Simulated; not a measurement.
# Density of states of liquid 52SiO₂-48Li₂O (mol %) at 3300 K

Liquid 52SiO₂-48Li₂O (mol %) at 3300 K. The cell, 69 atoms, is a snapshot of molecular dynamics with a classical force field. Calculated with the PBE functional (a plane-wave cutoff of 420 eV and the Γ point alone). The curves show what each element contributes.

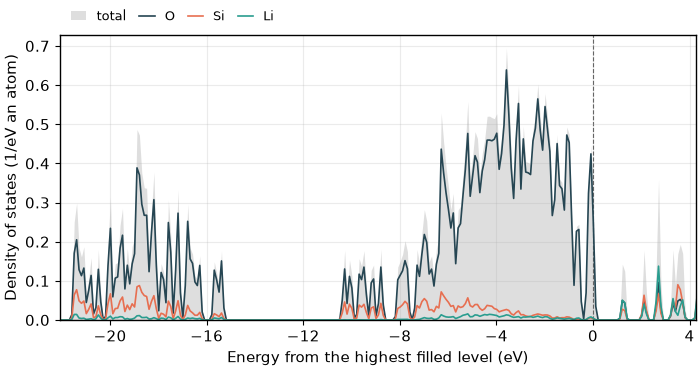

The gap between the highest filled and the lowest empty level is 1.3 eV. Only the Γ point was run; other k-points may narrow this a little. The uppermost 1.5 eV of filled states are almost all O p. The coloured curves come from projections on atomic orbitals, which miss part of the empty states. The lone peak at 1.3 eV is a single level: the Γ point catches only the bottom of that band, and more k-points would fill the empty stretch above it. PBE as a rule gives too small a gap. This cell is one sample of the disorder; single levels at the edges of the gap, and with them its width, differ from sample to sample.

The run (SCF and DOS, PBE, Li22Si12O35, 69 atoms, k-mesh 1×1×1, cutoff 420 eV) took 4 s on 8 threads of Arm Neoverse V2, shared host.
